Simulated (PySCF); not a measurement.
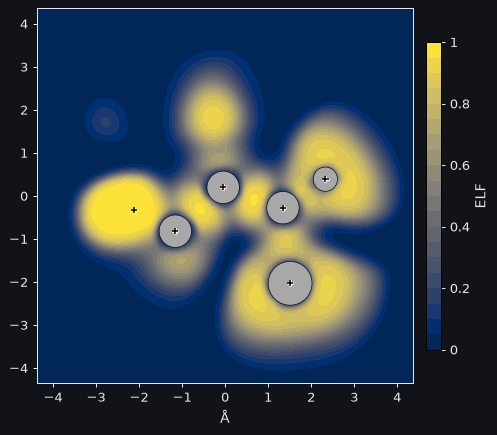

The electron localisation function on a plane through atoms (crosses mark nuclei in the plane; grey discs cover the cores).

Theory: PBE0/pcSseg-1, SCF density, gas phase, non-relativistic in PySCF 2.14.0.

Candidates:
A. C3F5N2O2S (SMILES N#C[N-]S(=O)(=O)C(F)(F)C(F)(F)F) (charge −1)
B. C7H9ClO
C. C3H12N2Si (SMILES CC(C)[SiH](N)N)

Q: Which system is this?

A: Candidate B: C7H9ClO on the plane of atoms C6, C5 and C7, which holds C, O, Cl and H. C–O (1.19 Å): the ELF peaks at about 0.85 between the atoms; a short, multiple covalent bond. C–Cl (1.77 Å): the ELF peaks at about 0.85 between the atoms (a covalent bond).

Cost: 3 timed runs behind this (PBE0/pcSseg-1 NMR shielding; inputs of 13 to 18 atoms) took 74 s to 3.2 min of wall time each, on one thread (processor not recorded).
